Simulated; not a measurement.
# Monolayer of SnSe2, 3 atoms, biaxial strain +2.0 %, part 2 of 2

unnamed code, PAW. The steps go on from the part before.

**3. Single point with HSE06**

Input file in.yaml:

```yaml
crystal:
  lattice:
    - [3.877524, 0.000000, 0.000000]
    - [-1.938762, 3.358034, 0.000000]
    - [0.000000, 0.000000, 18.000000]
  atoms:
    - { symbol: Sn, position: [0.000000, 0.000000, 0.500000] }
    - { symbol: Se, position: [0.333333, 0.666667, 0.586820] }
    - { symbol: Se, position: [0.666667, 0.333333, 0.413180] }
kpoints:
  mp_grid: { grid: [6, 6, 1] }
hamiltonian:
  xc: hse06
scf:
  occupations: { method: fermi_dirac, width: 0.01 }
output:
  forces: true
  eigenvalues: true
  populations: true
  eigenstates: { kpoints: [[0, 0, 0]], e_range: [-4.0, 4.0], localisation: true }
  write_density: true
  write_potential: true
  elf: true
  volumetric_format: npy
```

The run is started by

```bash
$ dft run in.yaml --threads 2 --pin off --max-ram 30400MiB --runs-dir r --events-out ev --progress --plain --backend cuda --devices 0, --max-vram 18GiB
```

What it wrote:

```text
Pseudopotentials: kind: paw
Functional definition: HSE06
  parameter a = 0.25
  parameter omega = 0.11/bohr
  exchange = pbe_x - a*pbe_x_sr(omega) + a*exact_x_sr(omega)
  correlation = pbe_c
Crystal: 3 atoms, lattice volume = 234.375 Å³
Basis set: ecut = 420 eV, 4645 PW (Γ), exchange–correlation on 54×54×250 points (8 copies of the dense FFT grid, shifted against one another)
Bands: 28, of which v1, the nominal top of the filled ones, is band 23 counted from 1 (22 counted from 0)
Symmetry: 12 space group operations
Space group: P-3m1 (ITA 164), of the structure as read, at distance tolerance 6.2e-5 Å
k-points: 7 of 36
Non-local potential: Sn, projectors of the file, l = 0: 2, l = 1: 2, l = 2: 2, l = 3: 2
Non-local potential: Se, projectors of the file, l = 0: 2, l = 1: 2, l = 2: 3, l = 3: 1
PAW form: soft (Blöchl's): semilocal exchange-correlation on the pseudo side does not see the compensation charge
PAW frozen core: Sn, regenerated for the run's functional, and the local potential with it (the file was generated under x = pbe(κ = 0.804, μ = 0.2195149727645171), c = pbe(β = 0.06672455060314922))
PAW frozen core: Se, regenerated for the run's functional, and the local potential with it (the file was generated under x = pbe(κ = 0.804, μ = 0.2195149727645171), c = pbe(β = 0.06672455060314922))
PAW one-centre angular grid: Sn, 590 points (default); XC on 64 Gauss nodes
PAW one-centre angular grid: Se, 590 points (default); XC on 64 Gauss nodes
Initial density: superposition of atomic densities (neutral atoms: chi_scale 0, normalization atom), corrected by the library's trained network
Initial wavefunctions: pseudopotential atomic-orbital guess
Functional: x = pbe(κ = 0.804, μ = 0.2195149727645171), c = pbe(β = 0.06672455060314922), warm-up for x = pbe(κ = 0.804, μ = 0.2195149727645171) + 0.25 (exact − pbe) at short range (hse, ω = 0.20786987370883472 Å⁻¹), c = pbe(β = 0.06672455060314922); HSE06 as pw.x's `hse` composes it (authors' and Libxc's form: `xc: wpbeh`)
SCF iter   1: F=—  HF=-16963.367002 eV  |F-HF|=—  |Δ(HF+E_count)|=         —  Δρ=9.02e-4  dr2=3.48e-3  ethr=1.77e-3  ⟨swp⟩=11.9  Hψ=817  notcnv=1
preconditioner: auto → none  [insulator: Δε(μ)=0.876 eV  Ē_g=9.631 eV  σ=0.010 eV  W_gap=1.00  n_scr=40 (ndim 8)  ℏωp=9.7 eV  f_vac=0.648  D(μ)=0.00/eV (n_scr^D=0)]
SCF iter   2: F=—  HF=-16963.368013 eV  |F-HF|=—  |Δ(HF+E_count)|=   1.01e-3  Δρ=5.44e-4  dr2=1.68e-3  ethr=7.57e-6  ⟨swp⟩=6.3  Hψ=707  notcnv=0  defer=4
iter 3 solved again at ethr=3.28e-7 eV; its pass at ethr=3.64e-6 eV (dr2=1.51e-4 eV) is discarded
SCF iter   3: F=—  HF=-16963.367970 eV  |F-HF|=—  |Δ(HF+E_count)|=   4.32e-5  Δρ=2.95e-4  dr2=1.53e-4  ethr=3.28e-7  ⟨swp⟩=4.4  Hψ=952  notcnv=0  defer=2
SCF iter   4: F=-16963.368434 eV  HF=-16963.368351 eV  |F-HF|=8.30e-5  |Δ(HF+E_count)|=   3.81e-4  Δρ=1.18e-4  dr2=1.79e-5  ethr=3.28e-7  ⟨swp⟩=6.4  Hψ=498  notcnv=0  defer=3
SCF 1 stopped early in 4 iterations: F = -16963.368434 eV  dr2 = 1.79e-5
Initial density: handed on by an earlier stage of this run
Initial wavefunctions: those handed on with the density
Functional: x = pbe(κ = 0.804, μ = 0.2195149727645171) + 0.25 (exact − pbe) at short range (hse, ω = 0.20786987370883472 Å⁻¹), c = pbe(β = 0.06672455060314922); HSE06 as pw.x's `hse` composes it (authors' and Libxc's form: `xc: wpbeh`)
Exchange kernel: α = 0.2500, screened, ω = 0.2079 Å⁻¹, Wigner–Seitz truncation, v(0) = 1045.1657 eV·Å³, q-mesh 6×6×1, nearest image of the exchange supercell L = 18.00 Å, pair-density grid 18×18×75, without the augmentation charges, whose exchange is taken in its separable form by FFT convolution over the k-point mesh (sized by the pseudopotential files, 24×24×125 at the most), smooth part of the [...]
Frozen-core exchange: fock
SCF iter   1: F=—  HF=-16970.488704 eV  |F-HF|=—  |Δ(HF+E_count)|=         —  Δρ=3.39e-3  dr2=2.38e-2  ethr=3.90e-7  ⟨swp⟩=15.1  Hψ=1139  notcnv=0
preconditioner: auto → none  [insulator: Δε(μ)=1.512 eV  Ē_g=10.948 eV  σ=0.010 eV  W_gap=1.00  n_scr=40 (ndim 8)  ℏωp=9.7 eV  f_vac=0.646  D(μ)=0.00/eV (n_scr^D=0)]
SCF iter   2: F=—  HF=-16970.476973 eV  |F-HF|=—  |Δ(HF+E_count)|=   1.17e-2  Δρ=1.75e-3  dr2=9.46e-3  ethr=3.90e-7  ⟨swp⟩=7.7  Hψ=849  notcnv=0  defer=5
SCF iter   3: F=—  HF=-16970.475528 eV  |F-HF|=—  |Δ(HF+E_count)|=   1.45e-3  Δρ=7.73e-4  dr2=3.29e-3  ethr=3.90e-7  ⟨swp⟩=7.6  Hψ=867  notcnv=0  defer=3
SCF iter   4: F=—  HF=-16970.486643 eV  |F-HF|=—  |Δ(HF+E_count)|=   1.11e-2  Δρ=6.54e-4  dr2=5.99e-4  ethr=3.90e-7  ⟨swp⟩=5.7  Hψ=808  notcnv=0  defer=1
SCF iter   5: F=—  HF=-16970.486496 eV  |F-HF|=—  |Δ(HF+E_count)|=   1.47e-4  Δρ=1.36e-4  dr2=4.86e-5  ethr=3.90e-7  ⟨swp⟩=4.7  Hψ=544  notcnv=0  defer=4
SCF iter   6: F=—  HF=-16970.486703 eV  |F-HF|=—  |Δ(HF+E_count)|=   2.06e-4  Δρ=6.95e-5  dr2=2.34e-5  ethr=5.66e-8  ⟨swp⟩=4.3  Hψ=600  notcnv=0
SCF iter   7: F=-16970.486696 eV  HF=-16970.486696 eV  |F-HF|=5.16e-8  |Δ(HF+E_count)|=   6.23e-6  Δρ=9.03e-6  dr2=9.21e-7  ethr=4.92e-8  ⟨swp⟩=4.0  Hψ=412  notcnv=0
SCF 2 stopped early in 7 iterations: F = -16970.486696 eV  dr2 = 9.21e-7
  Residual-converged pass: ⟨swp⟩=4.6  Hψ=614  notcnv=0  max |occ|·‖R‖ = 6.6e-6 eV (tolerance 6.7e-6 eV)  dr2=9.44e-7  dr2_onsite=2.83e-8  max |Δocc| = 0.0e0
[... from here the SCF cycle lines were not kept, up to the last twenty ...]
hybrid outer 1: dexx = +1.345e-2 eV, tail = 1.51e-4 eV
SCF iter   1: F=—  HF=-16970.486881 eV  |F-HF|=—  |Δ(HF+E_count)|=         —  Δρ=2.49e-5  dr2=7.92e-7  ethr=1.64e-6  ⟨swp⟩=3.4  Hψ=406  notcnv=0
preconditioner: auto → none  [insulator: Δε(μ)=1.522 eV  Ē_g=10.948 eV  σ=0.010 eV  W_gap=1.00  n_scr=40 (ndim 8)  ℏωp=9.7 eV  f_vac=0.647  D(μ)=0.00/eV (n_scr^D=0)]
SCF iter   2: F=—  HF=-16970.486884 eV  |F-HF|=—  |Δ(HF+E_count)|=   2.88e-6  Δρ=1.71e-5  dr2=4.57e-7  ethr=1.56e-9  ⟨swp⟩=4.9  Hψ=760  notcnv=0
SCF iter   3: F=—  HF=-16970.486884 eV  |F-HF|=—  |Δ(HF+E_count)|=   9.93e-8  Δρ=3.55e-6  dr2=1.08e-7  ethr=8.26e-10  ⟨swp⟩=3.7  Hψ=456  notcnv=0
SCF iter   4: F=—  HF=-16970.486885 eV  |F-HF|=—  |Δ(HF+E_count)|=   7.48e-7  Δρ=2.89e-6  dr2=2.90e-8  ethr=5.55e-11  ⟨swp⟩=5.3  Hψ=761  notcnv=0  defer=2
SCF iter   5: F=—  HF=-16970.486885 eV  |F-HF|=—  |Δ(HF+E_count)|=   8.98e-9  Δρ=1.46e-6  dr2=3.31e-9  ethr=5.55e-11  ⟨swp⟩=3.0  Hψ=404  notcnv=0
SCF iter   6: F=-16970.486885 eV  HF=-16970.486885 eV  |F-HF|=9.09e-10  |Δ(HF+E_count)|=   7.66e-9  Δρ=4.73e-7  dr2=2.89e-10  ethr=5.02e-12  ⟨swp⟩=4.3  Hψ=566  notcnv=0  defer=1
SCF 3 converged in 6 iterations: F = -16970.486885 eV  dr2 = 2.89e-10
  Residual-converged pass: ⟨swp⟩=3.1  Hψ=377  notcnv=0  max |occ|·‖R‖ = 5.3e-7 eV (tolerance 5.4e-7 eV)  dr2=2.90e-10  dr2_onsite=2.00e-9  max |Δocc| = 0.0e0
hybrid outer 2: dexx = +9.399e-7 eV, tail = 4.61e-8 eV, Δε = 3.26e-3 eV (about 1.29e-4 eV left of the loop's levels), ΔF = 1.19e-2 eV/Å (tail 2.12e-3)
SCF iter   1: F=—  HF=-16970.486885 eV  |F-HF|=—  |Δ(HF+E_count)|=         —  Δρ=7.72e-7  dr2=7.09e-10  ethr=5.01e-10  ⟨swp⟩=7.1  Hψ=465  notcnv=0
preconditioner: auto → none  [insulator: Δε(μ)=1.523 eV  Ē_g=10.948 eV  σ=0.010 eV  W_gap=1.00  n_scr=40 (ndim 8)  ℏωp=9.7 eV  f_vac=0.647  D(μ)=0.00/eV (n_scr^D=0)]
SCF iter   2: F=-16970.486885 eV  HF=-16970.486885 eV  |F-HF|=1.64e-10  |Δ(HF+E_count)|=  8.00e-11  Δρ=3.77e-7  dr2=2.15e-10  ethr=1.43e-12  ⟨swp⟩=4.1  Hψ=671  notcnv=0
SCF 4 converged in 2 iterations: F = -16970.486885 eV  dr2 = 2.15e-10
  Residual-converged pass: ⟨swp⟩=2.3  Hψ=313  notcnv=0  max |occ|·‖R‖ = 7.1e-7 eV (tolerance 8.3e-7 eV)  dr2=2.15e-10  dr2_onsite=3.73e-10  max |Δocc| = 0.0e0
hybrid outer 3: dexx = +4.932e-10 eV, tail = 1.19e-9 eV, Δε = 5.49e-5 eV (about 1.75e-5 eV left of the loop's levels), ΔF = 1.26e-4 eV/Å (tail 1.69e-4)
NSCF: frozen V_eff on 1 k-points
hybrid SCF converged: 3 outer / 15 inner (+4 warm-up), last move |dexx| = 4.93e-10 eV, tail = 1.19e-9 eV
Stability not checked: this state was not tested for a lower state beside it, because the functional holds exact exchange (a hybrid, or Hartree-Fock), whose exchange loop this test does not read (fock_operator; see scf.lower_state_search)
Free energy (F): -16970.486885 eV
Harris-Foulkes:  -16970.486885 eV  (|F-HF|=1.64e-10)
Internal energy: -16970.486885 eV  (E = F + TS)
E sigma→0 (E₀):  -16970.486885 eV
Fermi energy:    -1.260817 eV
--- Per-component energies (eV) ---
  E_band       = -1415.471140
  E_kinetic    = 420.847161
  E_local      = -29405.811426  (includes V_loc(G=0)·N_el)
  E_nonlocal   = -1224.275910
  E_hartree    = 14567.244164
  E_xc         = -465.834151
  E_vxc        = -231.831920  (∫ρ·V_xc dr)
  E_exx        = -172.843359  (= α·E_x^exact, valence–valence)
  E_paw        = -7918.603722  (= ΣΔE_a)
  E_vpaw       = 236.799904  (= ΣTr[D̂ρ^β])
  E_aug_tail   = -0.001212  (compensation charges beyond the density's cutoff)
  E_ewald      = 7230.674656
  E_core_change = -1.883087  (= ΣΔE_core)
  E_smearing   = -0.000000  (= −TS)
  E_closure    = 0.000000  (closes the sum)
  Σ components = -16970.486885   (vs F -16970.486885, Δ=0.00e0)
--- Forces (eV/Å), atoms counted from 1 ---
  atom   1  Sn     0.00000000     0.00000000     0.00000000
  atom   2  Se    -0.00000000    -0.00000000    -0.19041089
  atom   3  Se     0.00000000     0.00000000     0.19041089
  max |Σ_I F_I| component: 9.25e-18 eV/Å
--- Band table (eV; the first three rows and the last of 7) ---
  k-point 0: bands = ["-52.3565", "-52.3565", "-52.3565", "-52.3565", "-52.3168", "-52.3168", "-52.3167", "-52.3167", "-52.3007", "-52.3006", "-25.1825", "-25.1825", "-25.1300", "-25.1206", "-25.1206", "-16.6673", "-15.1744", "-7.8055", "-3.0551", "-2.5933", "-2.5933", "-2.1349", "-2.1349", "0.2374", "1.7937", "3.4574", "3.4574", "4.2816"]
  k-point 1: bands = ["-52.3565", "-52.3565", "-52.3565", "-52.3564", "-52.3168", "-52.3168", "-52.3167", "-52.3167", "-52.3007", "-52.3006", "-25.1949", "-25.1768", "-25.1267", "-25.1213", "-25.1174", "-16.3900", "-14.9949", "-7.9401", "-4.3518", "-3.3076", "-3.2696", "-2.9020", "-2.0256", "0.9491", "2.6488", "3.7833", "4.0690", "4.6604"]
  k-point 2: bands = ["-52.3564", "-52.3564", "-52.3563", "-52.3562", "-52.3168", "-52.3168", "-52.3168", "-52.3167", "-52.3006", "-52.3005", "-25.2212", "-25.1696", "-25.1338", "-25.1073", "-25.1065", "-15.6621", "-14.6552", "-8.7759", "-6.0299", "-4.3238", "-4.1437", "-2.7018", "-2.2145", "0.0343", "3.0597", "4.3970", "4.7679", "5.3734"]
  k-point 6: bands = ["-52.3563", "-52.3563", "-52.3563", "-52.3562", "-52.3168", "-52.3168", "-52.3168", "-52.3167", "-52.3005", "-52.3005", "-25.2026", "-25.2026", "-25.1160", "-25.1160", "-25.1029", "-14.6528", "-14.6528", "-9.6116", "-5.8827", "-5.8827", "-5.4452", "-2.8099", "-2.8099", "0.7102", "4.3914", "4.3914", "5.7268", "6.9114"]
--- Löwdin populations: 3 sites ---
  site symbol       q [e]
     0     Sn     13.2732
     1     Se     16.2949
     2     Se     16.2949
  spilling = 0.002979 (of n_electrons = 46.000000)
```

Wall time 27 s (1 × data-centre GPU with 2 threads, shared host); peak host memory 1.6 GiB.

Spacing of the frontier levels at a 6×6×1 mesh: 1.52 eV (-2.026 to -0.503 eV).

The largest force by HSE06 is 0.19 eV/Å, on Se2: the geometry is not this level's minimum.

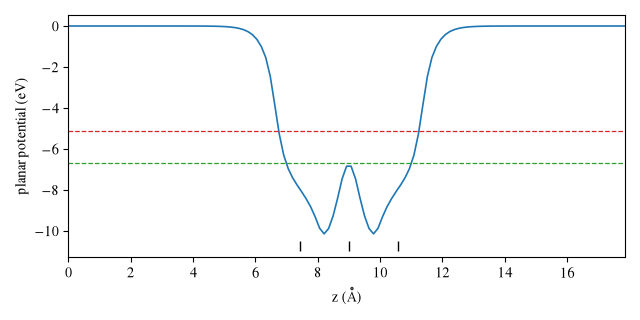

Planar mean of the electrostatic potential energy along c, from the vacuum level; ticks mark the atoms, dashed lines the top filled and lowest empty levels.

The top filled level lies 6.67 eV and the lowest empty level 5.15 eV below the vacuum level.

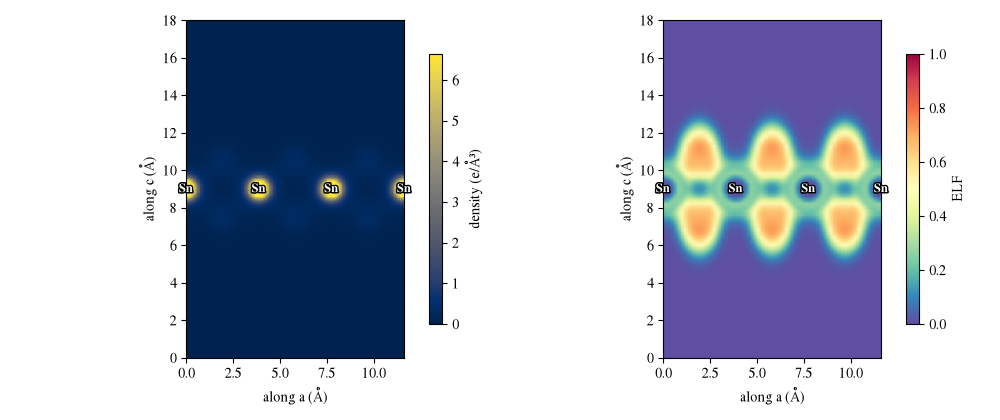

Density (left) and ELF (right) in a lattice plane of the grid's cell (edges 3.88 and 18.00 Å, at 0.000 of the third edge), which holds Sn. Only atoms in the plane are labelled; the density scale stops at 6.64 e/Å³. Both are smooth fields of the valence electrons: close to the nuclei they are not physical.

Maxima of ELF outside the ion cores: 0.88 beside Se, off the lines to its neighbours, 1.0 Å from Se; 0.81 on the Se–Sn line, 1.0 Å from Se.

**4. r²SCAN on the same atoms**

Edit in.yaml of step 3 so:

```diff
@@ -12,3 +12,3 @@
 hamiltonian:
-  xc: hse06
+  xc: r2scan
 scf:
@@ -20,5 +20 @@
   eigenstates: { kpoints: [[0, 0, 0]], e_range: [-4.0, 4.0], localisation: true }
-  write_density: true
-  write_potential: true
-  elf: true
-  volumetric_format: npy
```

The run is started by

```bash
$ dft run in.yaml --threads 2 --pin off --max-ram 30400MiB --runs-dir r --events-out ev --progress --plain --backend cuda --devices 0, --max-vram 18GiB
```

What it wrote:

```text
[... 1 set-up line as earlier in the session ...]
Functional definition: r2SCAN
  parameter k0 = 0.174
  parameter k1 = 0.065
  parameter a1 = 4.9479
  exchange = r2scan_x(k0 = k0, k1 = k1, a1 = a1)
  correlation = r2scan_c
Crystal: 3 atoms, lattice volume = 234.375 Å³
Basis set: ecut = 500 eV, 5915 PW (Γ), exchange–correlation on 120×120×540 points (64 copies of the dense FFT grid, shifted against one another)
Bands: 28, of which v1, the nominal top of the filled ones, is band 23 counted from 1 (22 counted from 0)
[... 2 set-up lines as earlier in the session ...]
k-points: 7 of 36
[... 3 set-up lines as earlier in the session ...]
PAW frozen core: Sn, regenerated for the run's functional (the file was generated under x = pbe(κ = 0.804, μ = 0.2195149727645171), c = pbe(β = 0.06672455060314922))
PAW frozen core: Se, regenerated for the run's functional (the file was generated under x = pbe(κ = 0.804, μ = 0.2195149727645171), c = pbe(β = 0.06672455060314922))
PAW one-centre angular grid: Sn, 590 points (default); XC on 249 of its mesh's 2787 points in the sphere
PAW one-centre angular grid: Se, 590 points (default); XC on 160 Gauss nodes
[... 2 set-up lines as earlier in the session ...]
Functional: x = r2scan, c = r2scan; τ floored in thin density (d = 2e-4 eV/Å³)
SCF iter   1: F=—  HF=-16996.087301 eV  |F-HF|=—  |Δ(HF+E_count)|=         —  Δρ=3.57e-3  dr2=5.26e-2  dr2_τ=6.54e-3  ethr=1.77e-3  ⟨swp⟩=7.7  Hψ=961  notcnv=0
preconditioner: auto → Resta (q_TF=auto, 2.080 Å⁻¹)  ε∞=1.9  [insulator: Δε(μ)=1.198 eV  Ē_g=10.289 eV  σ=0.010 eV  W_gap=1.00  n_scr=40 (ndim 8)  ℏωp=9.7 eV  f_vac=0.647  D(μ)=0.00/eV (n_scr^D=0)  ε∞_Penn≈1.9  vacuum switching on, ρ_ref=7.7e-3 e/Å³]
SCF iter   2: F=—  HF=-16996.101041 eV  |F-HF|=—  |Δ(HF+E_count)|=   1.37e-2  Δρ=1.54e-3  dr2=3.35e-3  dr2_τ=2.84e-4  ethr=1.14e-4  ⟨swp⟩=4.0  Hψ=466  notcnv=0  defer=7
SCF iter   3: F=—  HF=-16996.102051 eV  |F-HF|=—  |Δ(HF+E_count)|=   1.01e-3  Δρ=7.80e-4  dr2=8.77e-4  dr2_τ=1.45e-5  ethr=7.27e-6  ⟨swp⟩=2.6  Hψ=275  notcnv=0  defer=7
SCF iter   4: F=—  HF=-16996.102495 eV  |F-HF|=—  |Δ(HF+E_count)|=   4.44e-4  Δρ=9.03e-5  dr2=2.43e-5  dr2_τ=4.61e-7  ethr=1.91e-6  ⟨swp⟩=2.7  Hψ=282  notcnv=0  defer=7
SCF iter   5: F=—  HF=-16996.102625 eV  |F-HF|=—  |Δ(HF+E_count)|=   1.30e-4  Δρ=2.08e-5  dr2=6.87e-7  dr2_τ=2.43e-8  ethr=5.29e-8  ⟨swp⟩=2.0  Hψ=280  notcnv=0  defer=7
SCF iter   6: F=-16996.102626 eV  HF=-16996.102626 eV  |F-HF|=7.69e-9  |Δ(HF+E_count)|=   4.27e-7  Δρ=5.27e-6  dr2=8.74e-8  dr2_τ=1.63e-9  ethr=2.17e-10  ⟨swp⟩=11.9  Hψ=992  notcnv=0
SCF 1 converged in 6 iterations: F = -16996.102626 eV  dr2 = 8.74e-8
NSCF: frozen V_eff on 1 k-points
SCF converged after 6 iterations
Free energy (F): -16996.102626 eV
Harris-Foulkes:  -16996.102626 eV  (|F-HF|=7.69e-9)
Internal energy: -16996.102626 eV  (E = F + TS)
E sigma→0 (E₀):  -16996.102626 eV
Fermi energy:    -1.229231 eV
--- Per-component energies (eV) ---
  E_band       = -1326.380703
  E_kinetic    = 423.392360
  E_local      = -29410.255823  (includes V_loc(G=0)·N_el)
  E_nonlocal   = -1222.027058
  E_hartree    = 14568.751289
  E_xc         = -568.805179
  E_vxc        = -313.062361  (∫ρ·V_xc dr)
  E_paw        = -8015.038231  (= ΣΔE_a)
  E_vpaw       = 41.032499  (= ΣTr[D̂ρ^β])
  E_aug_tail   = -0.000419  (compensation charges beyond the density's cutoff)
  E_vtau       = 17.046577  (kinetic-family band-sum trace: ∫τ·v_τ [+ j·A + Jᵃ·Aᵃ] dr)
  E_ewald      = 7230.674656
  E_core_change = -2.794221  (= ΣΔE_core)
  E_smearing   = -0.000000  (= −TS)
  E_closure    = -0.000000  (closes the sum)
  Σ components = -16996.102626   (vs F -16996.102626, Δ=0.00e0)
--- Forces (eV/Å), atoms counted from 1 ---
  atom   1  Sn     0.00000000     0.00000000     0.00000000
  atom   2  Se     0.00000000    -0.00000000    -0.03314129
  atom   3  Se     0.00000000     0.00000000     0.03314129
  max |Σ_I F_I| component: 1.85e-17 eV/Å
--- Band table (eV; the first three rows and the last of 7) ---
  k-point 0: bands = ["-49.1284", "-49.1284", "-49.1283", "-49.1283", "-49.0907", "-49.0907", "-49.0904", "-49.0904", "-49.0753", "-49.0752", "-23.5834", "-23.5834", "-23.5469", "-23.5371", "-23.5371", "-15.6409", "-14.2408", "-7.2023", "-2.7109", "-2.3277", "-2.3277", "-1.9195", "-1.9195", "0.1233", "1.7414", "3.1796", "3.1796", "4.5212"]
  k-point 1: bands = ["-49.1283", "-49.1283", "-49.1282", "-49.1282", "-49.0908", "-49.0907", "-49.0905", "-49.0904", "-49.0752", "-49.0751", "-23.5950", "-23.5758", "-23.5437", "-23.5389", "-23.5355", "-15.3802", "-14.0699", "-7.3439", "-3.9703", "-3.0021", "-2.9583", "-2.5760", "-1.8135", "0.7320", "2.5544", "3.6415", "3.7602", "4.9354"]
  k-point 2: bands = ["-49.1283", "-49.1283", "-49.1279", "-49.1279", "-49.0908", "-49.0908", "-49.0906", "-49.0904", "-49.0751", "-49.0750", "-23.6213", "-23.5667", "-23.5520", "-23.5260", "-23.5244", "-14.6979", "-13.7475", "-8.1456", "-5.5229", "-3.9164", "-3.7869", "-2.3836", "-1.9857", "-0.1400", "2.9455", "4.3153", "4.4398", "5.2551"]
  k-point 6: bands = ["-49.1281", "-49.1280", "-49.1280", "-49.1280", "-49.0909", "-49.0907", "-49.0907", "-49.0904", "-49.0749", "-49.0749", "-23.6010", "-23.6010", "-23.5353", "-23.5353", "-23.5198", "-13.7502", "-13.7502", "-8.9375", "-5.3805", "-5.3805", "-4.9898", "-2.5025", "-2.5025", "0.4674", "4.2114", "4.2114", "5.4016", "6.8716"]
--- Löwdin populations: 3 sites ---
  site symbol       q [e]
     0     Sn     13.2650
     1     Se     16.3003
     2     Se     16.3003
  spilling = 0.002923 (of n_electrons = 46.000000)
```

It took 11 s on 1 × data-centre GPU with 2 threads, shared host; peak host memory 1.5 GiB.

Top filled level -1.813 eV, lowest empty level -0.652 eV: 1.16 eV apart at a 6×6×1 mesh.

Forces by r²SCAN reach 0.03 eV/Å at most on these atoms (on Se2).

The top filled level lies 6.46 eV and the lowest empty level 5.29 eV below the vacuum level.

**5. Results**

What follows sums up all 2 parts.

```
             level        time  k points  top filled to lowest empty (eV)  top filled below vacuum (eV)  energy (eV/atom)
PBEsol, relaxation  12 s (GPU)     9×9×1                             0.88                          6.17        -5599.7127
             HSE06  27 s (GPU)     6×6×1                             1.52                          6.67        -5656.8290
            r²SCAN  11 s (GPU)     6×6×1                             1.16                          6.46        -5665.3675
```

| quantity | value |
| --- | --- |
| relaxation | 2 recorded steps, 0.01 eV gained |
| largest shift | 0.02 Å (Se2 and others alike) |

The relaxation lowers the energy by 0.01 eV; the largest shift is 0.02 Å (Se2 and others alike). At the same k points, r²SCAN gives a spacing 0.36 eV smaller than the 1.52 eV of HSE06. The relaxation ran on other k points, so part of any difference from the later rows can come from the mesh. The HSE06 single point took about 2.4 times as long as the r²SCAN one on the same kind of device. Spin–orbit coupling is left out, which matters for the band edges of the heavier elements here.
